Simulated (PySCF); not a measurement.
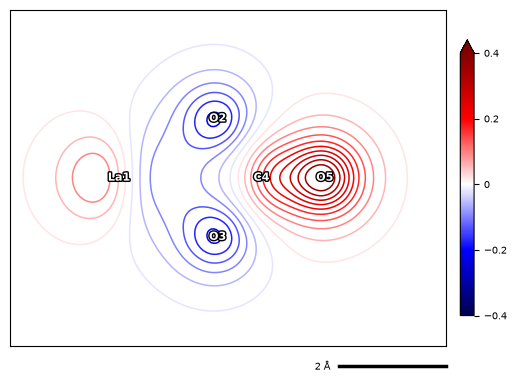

Figure. CLaO₃ (charge +1). The HOMO−1 on a plane 0.8 Å above the molecular plane (values in Å⁻³ᐟ²; the overall sign is arbitrary).

Core potentials replace the inner electrons of La.

Theory: RKS PBE0, La def2-SVP with ECP46, O def2-SVP, C def2-SVP; non-relativistic Hamiltonian with scalar-relativistic core potentials where named; density fitting in PySCF 2.14.0.

The calculation's input:

```
mol = gto.M(atom='''
La    -0.00000     0.00000    -0.55572
O      1.10301    -0.00000     1.28234
O     -1.10301     0.00000     1.28234
C      0.00000     0.00000     2.10213
O     -0.00000    -0.00000     3.27827''',
    basis={'La': 'def2-SVP', 'O': 'def2-SVP', 'C': 'def2-SVP'},
    ecp={'La': 'def2-SVP'},
    charge=1, spin=0)
mf = dft.RKS(mol, xc='PBE0')
mf.grids.atom_grid = (75, 302)  # f atoms: at least (60, 302), unpruned
mf = mf.density_fit()  # La def2-universal-JKFIT, O def2-universal-JKFIT, C def2-universal-JKFIT
mf.conv_tol = 1e-09; mf.max_cycle = 55
mf.kernel(dm0)
```

Command:

```sh
OMP_NUM_THREADS=2 python run.py
```

### Describe this orbital and give its energy.

Its weight (Hirshfeld) is mainly on O5 (about 50 %), O2 (about 15 %), O3 (about 15 %) and C4 (about 15 %); it changes sign across the molecular plane (π type); π-bonding across La1–C4; π-antibonding (a node) across La1–O2, La1–O3, O2–C4 and O3–C4. Its energy is −13.18 eV.
